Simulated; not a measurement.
# AlH₅O₃Se: what the fields show

```xyz
10

Al    0.1864   -0.3416    0.0512
O     0.0977    1.5533   -0.5037
O     0.9558   -0.3754    1.5624
O     1.0964   -0.6897   -1.3573
H    -0.7734    1.8895   -0.6821
Se   -2.1182   -0.9215   -0.0425
H     0.6299    1.6375   -1.2900
H     0.6554   -0.6502    2.4088
H     1.6625   -1.4243   -1.5142
H    -2.3928   -0.6777    1.3674
```

These are results of an electronic-structure code, RHF/def2-SVP, not measurements.

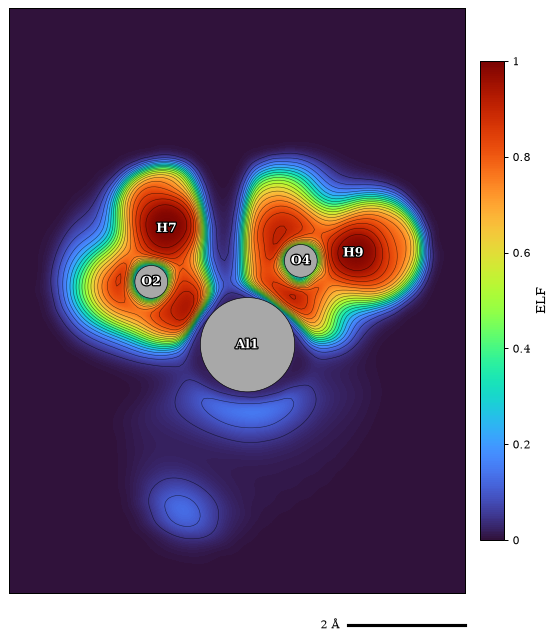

Figure 1. Electron localisation function on the plane of atoms Al1, O2 and H7. Grey discs cover the atomic cores.

Interpret the plot.

Answer.
- Atoms in the plane: Al, O and H.
- Al–O (1.71 Å): the ELF peaks at about 0.85 in the valence shell of O, 0.6 Å from its nucleus, and is about 0.40 at the midpoint.
- O–H (0.95 Å): the ELF climbs to about 1 towards the hydrogen, as it does in any bond to H: an ordinary covalent bond to hydrogen.
- The ELF also peaks beside O4, away from the bonds: lone-pair regions.

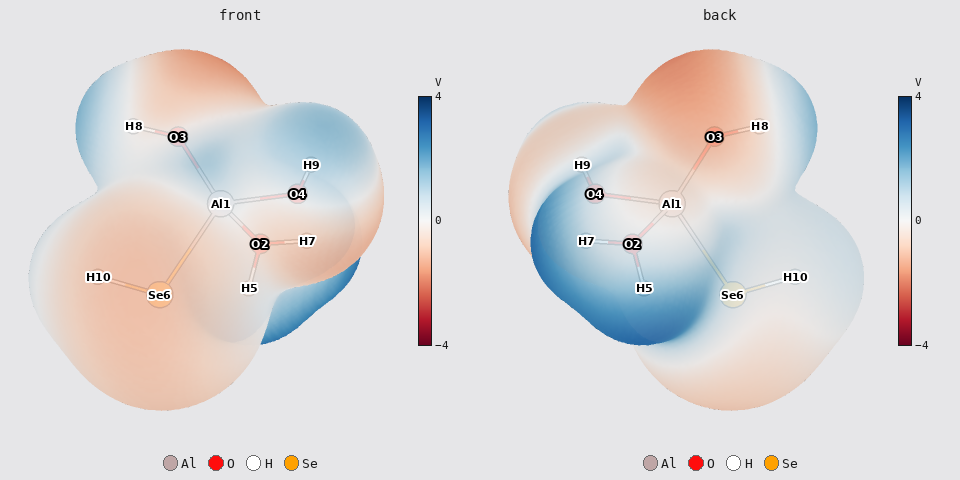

Figure 2. The molecular electrostatic potential painted on the density surface at 0.001 e/bohr³, seen from the front and from behind; red is negative and blue positive.

Describe the electrostatic potential map.

Answer. The most negative region (about −1.8 V) lies over O3, the most positive (about +3.0 V) over H5. O3 is a likely acceptor of a hydrogen bond.

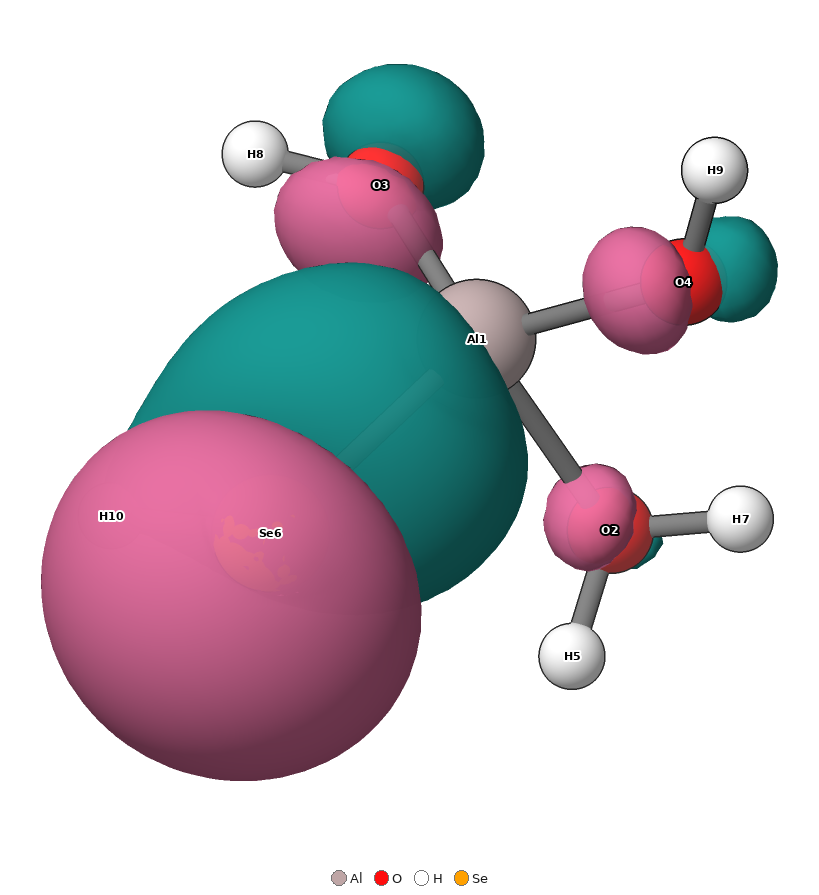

Figure 3. The HOMO−1 at ±0.1 Å⁻³ᐟ² (teal and pink are the two phases), seen across its widest extent.

What is the character of this orbital?

Answer. It lies mainly on Se6 (about 75 %) and Al1 (about 15 %); largely a lone pair of Se6. Its energy is −10.35 eV.

Cost: the run behind this (10 atoms in its input) took 32 s (wall time) on 2 threads of Intel Xeon Platinum 8488C (Sapphire Rapids), with a peak memory of 0.28 GiB. The command was `dft run input.yaml --threads 2 --pin off --max-ram 3072MiB --backend cpu --events-out ev --progress --plain --runs-dir out`. The host was shared, and the program was a development build.
